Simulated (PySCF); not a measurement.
# NMR shielding calculation, with input and output: C2H6F3GeN

- system: C2H6F3GeN, SMILES N[CH2][GeH2][C](F)(F)F
- method: GIAO PBE0/pcSseg-1 NMR shielding, non-relativistic, gas phase (PySCF 2.14.0)

The geometry comes from this level: GFN2-xTB, NEB image 4 of 0 to 8. It belongs to a series of runs on one base structure; here: NEB image 4 of 0 to 8. Figures and captions count atoms from 1; the log counts them from 0 in places.

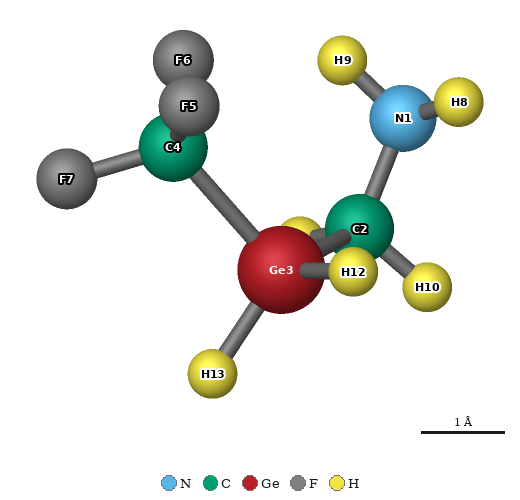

**Figure 1.** The structure (ball-and-stick view, seen at a tilt; atoms are numbered from 1 in the order of the input). Sticks mark near contacts. Bond lengths as drawn: C–F 1.34 to 1.35 Å, C–Ge 2.02 to 2.04 Å, C–H 1.09 Å, C–N 1.43 Å, Ge–H 1.51 Å and H–N 1.01 Å.

Key numbers

| quantity | value |
| --- | --- |
| outcome | converged |
| total energy | −2510.135698 hartree |
| HOMO | −6.75 eV |
| LUMO | 0.52 eV |
| dipole moment | 2.14 D |
| isotropic shielding, N | 237.3 ppm |
| isotropic shielding, C | 45.0 to 149.7 ppm |
| isotropic shielding, Ge | 1485.3 ppm |
| isotropic shielding, F | 223.7 to 241.1 ppm |
| isotropic shielding, H | 27.2 to 31.3 ppm |
| hardware | 1 CPU thread, shared host |
| wall time | 51 s |
| peak memory | 0.89 GiB |

Spin–orbit coupling is left out, which matters for the heavy atoms.

Input file
```
{"job": {"kind": "nmr", "xc": "PBE0", "basis": "pcSseg-1", "pop": false}, "charge": 0, "multiplicity": 1}
N      1.691600     0.145100     1.140800
C      1.423500     0.479300    -0.227500
Ge    -0.243100    -0.345100    -1.072800
C     -1.783700    -0.062700     0.207600
F     -2.402800    -1.216300     0.518600
F     -1.376200     0.465500     1.384000
F     -2.727700     0.767800    -0.263700
H      1.794700    -0.855200     1.274400
H      0.968800     0.486300     1.763700
H      2.281500     0.181700    -0.835000
H      1.320000     1.564100    -0.310700
H     -0.230600    -1.847500    -1.218700
H     -0.720400     0.237600    -2.378400
```

The first line tells a small driver script what to run in PySCF; the rest is the geometry in Å.

Command:
```bash
OMP_NUM_THREADS=1 python <driver script> task.json out
```

Log
```
coarse grid: 53632 points
cycle   1  E = -2509.9670817977  dE =  1.247e-01  |g| = 1.197e+00  |ddm| = 3.204e+00
cycle   2  E = -2509.7840588211  dE =  1.830e-01  |g| = 1.581e+00  |ddm| = 1.391e+00
cycle   3  E = -2510.1324909647  dE = -3.484e-01  |g| = 1.423e-01  |ddm| = 9.343e-01
cycle   4  E = -2510.1354146998  dE = -2.924e-03  |g| = 5.521e-02  |ddm| = 9.610e-02
cycle   5  E = -2510.1357102423  dE = -2.955e-04  |g| = 6.759e-03  |ddm| = 2.912e-02
cycle   6  E = -2510.1357170320  dE = -6.790e-06  |g| = 1.723e-03  |ddm| = 7.647e-03
final grid: 113496 points
cycle   7  E = -2510.1356974079  dE =  2.820e-07  |g| = 2.286e-03  |ddm| = 2.907e-03
cycle   8  E = -2510.1356965747  dE =  8.332e-07  |g| = 3.313e-03  |ddm| = 3.397e-03
cycle   9  E = -2510.1356982716  dE = -1.697e-06  |g| = 1.632e-04  |ddm| = 1.870e-03
cycle  10  E = -2510.1356982771  dE = -5.503e-09  |g| = 3.515e-05  |ddm| = 1.549e-04
cycle  11  E = -2510.1356982773  dE = -1.446e-10  |g| = 5.306e-06  |ddm| = 2.158e-05
```

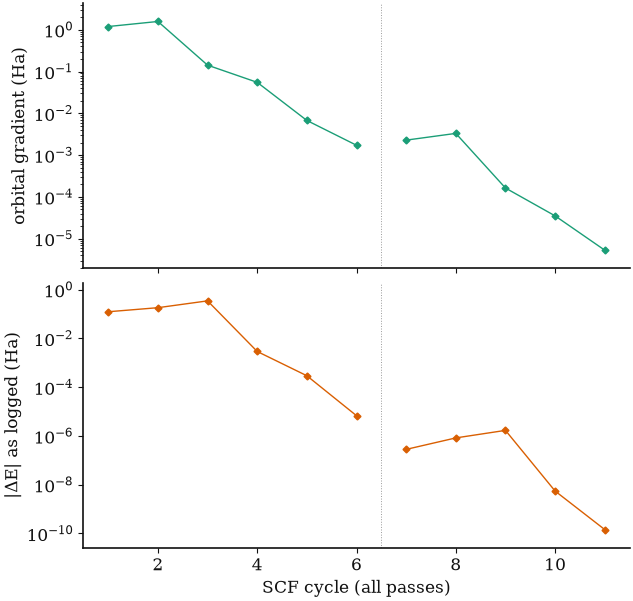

**Figure 2.** Convergence of the self-consistent field: orbital gradient and size of the energy change against the SCF cycle. The dotted line marks the change from a coarse to the final integration grid. The first 6 cycles use a coarse grid, the final grid takes over at cycle 7, and the field converges after 11 cycles in all.

```
converged SCF energy = -2510.1356982773

GIAO shielding tensors (ppm)
atom      isotropic    diamagn.    paramagn.     s11        s22        s33       span
  0 N      237.315     317.759     -80.444    203.013    239.154    269.778     66.764
  1 C      149.748     245.622     -95.874    115.087    152.996    181.161     66.074
  2 Ge    1485.304    2755.439   -1270.135   1401.836   1483.297   1570.778    168.942
  3 C       45.037     247.713    -202.676     37.377     41.051     56.684     19.308
  4 F      223.684     474.159    -250.475    128.555    219.722    322.775    194.220
  5 F      241.107     477.808    -236.701    141.124    246.788    335.409    194.285
  6 F      229.782     473.472    -243.690    136.771    226.608    325.966    189.195
  7 H       31.295      32.229      -0.934     24.752     29.380     39.753     15.001
  8 H       30.268      32.836      -2.568     23.050     29.400     38.355     15.306
  9 H       28.279      28.401      -0.122     22.351     28.100     34.386     12.035
 10 H       28.086      29.008      -0.922     22.552     28.042     33.664     11.112
 11 H       27.528      28.954      -1.426     21.055     23.447     38.081     17.027
 12 H       27.235      28.458      -1.223     20.752     22.370     38.584     17.832
```

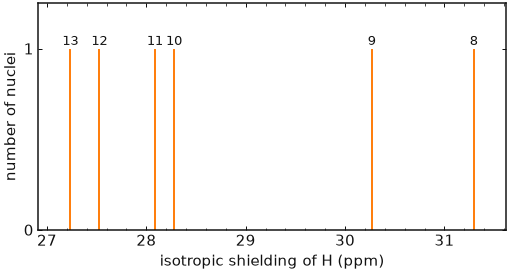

**Figure 3.** Isotropic shieldings of the hydrogen nuclei in this fixed geometry, labelled by atom number; shielding grows to the right, so chemical shift grows to the left. The least shielded is H13 (27.2 ppm), the most shielded H8 (31.3 ppm).

Hardware used: one thread of Intel Xeon at 2.5 GHz. The machine was shared with other jobs.
